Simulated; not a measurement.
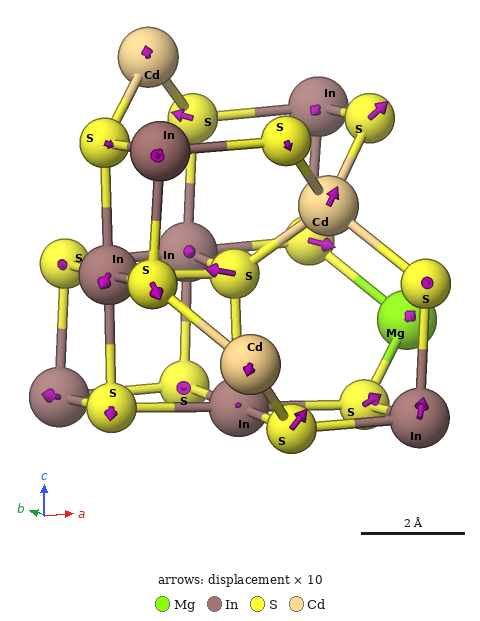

This is a relaxation of a crystal of Mg₂In₁₆S₃₂Cd₆ (a generated structure, set up in P1). The starting structure is drawn; purple arrows show the displacements, magnified 10 times.

A ball-and-stick model of the atoms within 5.0 Å of the atom that moves most (axes of the cell of the calculation), seen slightly off an axis.

Computed with DFT, PBEsol, PAW, plane waves. Set-up: plane-wave cutoff 420 eV; k-point mesh 1 × 1 × 1; mesh shifted by (0.25, 0.25, 0.25); no spin polarisation; cell relaxed at fixed shape; force threshold 0.03 eV/Å; at most 80 steps.

> What did the optimiser do to the structure, and how much energy did it gain?

After 4 geometry steps the energy has fallen by 4.8 meV per atom. The largest force component goes from 0.49 to 0.024 eV/Å. Pressure: 0.16 GPa at the start and 0.01 GPa at the end. The largest moves relative to the cell, 0.067 Å, are those of S and Cd atoms. By element the largest moves are S 0.067 Å, Cd 0.067 Å, Mg 0.057 Å, In 0.051 Å. The volume changes by −0.2 %, with a = b = c 10.832 → 10.826 Å (−0.1 %). Some distances before and after: Cd–S 2.467 → 2.525 Å, In–S 2.552 → 2.609 Å, In–S 2.660 → 2.606 Å, In–S 2.567 → 2.619 Å. Among the angles between lasting bonds that change: S–Cd–S 110.8° → 108.6°, In–S–In 92.5° → 94.6°, In–S–Cd 123.3° → 121.3°. Within 0.06 Å the space group is P1 at the start and R-3m at the end; at a tighter tolerance small leftover displacements or strains of the cell lower it. The run took 5.7 s on 1 × NVIDIA GB200 with 8 threads of Arm Neoverse-V2, peak memory 2 GiB.
